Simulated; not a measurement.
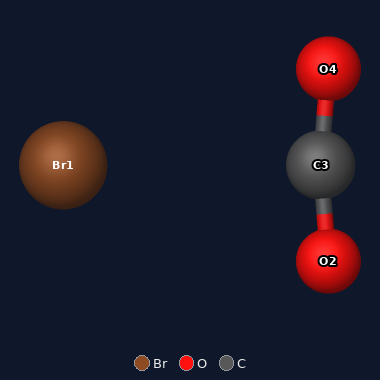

The system is the pair Br···CO₂, charge −1; the picture shows the reference structure. 
- The first coordinate is: separation of C3 and Br1 along their line in the relaxed pair; the second: sideways slip of Br1.
- Nothing is relaxed (both partners rigid).
- The grid has 9 × 9 points; 62 points were computed and 19 follow by symmetry.
- Points are written as (first, second).
- All energies are given in kJ/mol relative to the lowest grid point.
- Computed with an electronic-structure code, RKS PBE0-D4/def2-TZVPD.

Its coordinates:

```xyz
4

Br   -0.0216    0.0592   -2.3769
O    -1.0221    0.5057    0.8457
C     0.0066   -0.0182    0.7301
O     1.0370   -0.5467    0.8010
```

Range: separation of C3 and Br1 along their line in the relaxed pair from 2.611 to 4.611 Å; sideways slip of Br1 from −3.00 to 3.00 Å.

Predict the map.

Answer. The lowest grid point is at (3.117 Å, 0.00 Å). No other kind of well shows on this grid. The highest grid point, (2.611 Å, −1.50 Å), lies 44.1 kJ/mol above the lowest. Round the minimum the two coordinates are nearly uncoupled.

```
second ↓, first →  2.611  2.720  2.898  3.117  3.369  3.647  3.948  4.270  4.611
             3.00   31.3   29.7   28.0   26.9   26.5   26.7   27.2   27.9   28.5
             2.25   37.2   31.8   26.1   22.8   21.6   21.9   23.0   24.4   25.8
             1.50   44.1   33.1   22.2   16.3   14.6   15.6   17.9   20.4   22.8
             0.75   32.8   21.2   10.7    6.1    6.3    9.2   13.1   16.9   20.3
             0.00   18.9    9.9    2.2    0.0    2.0    6.2   11.0   15.5   19.3
            −0.75   32.8   21.3   10.7    6.1    6.3    9.2   13.1   16.9   20.3
            −1.50   44.1   33.1   22.3   16.3   14.6   15.7   17.9   20.4   22.8
            −2.25   37.2   31.8   26.2   22.8   21.6   21.9   23.0   24.4   25.8
            −3.00   31.3   29.7   28.0   26.9   26.5   26.7   27.2   27.9   28.5
```

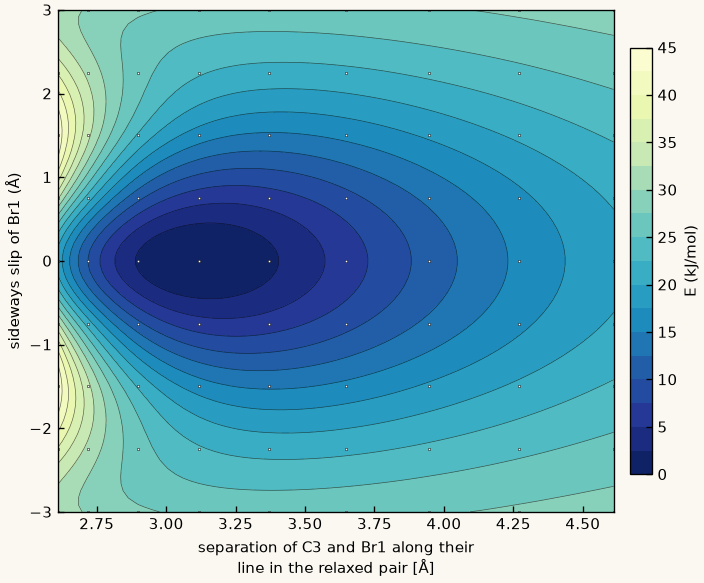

Drawn: filled contours, dots at the grid points. Between grid points the surface is interpolated.

Each point was launched as `dft run input.yaml --threads 1 --pin off --max-ram 2560MiB --backend cpu --events-out ev --progress --plain --runs-dir out`. The whole map (62 points run) took 8.8 min on 1 thread of Arm Neoverse V1 (shared host).
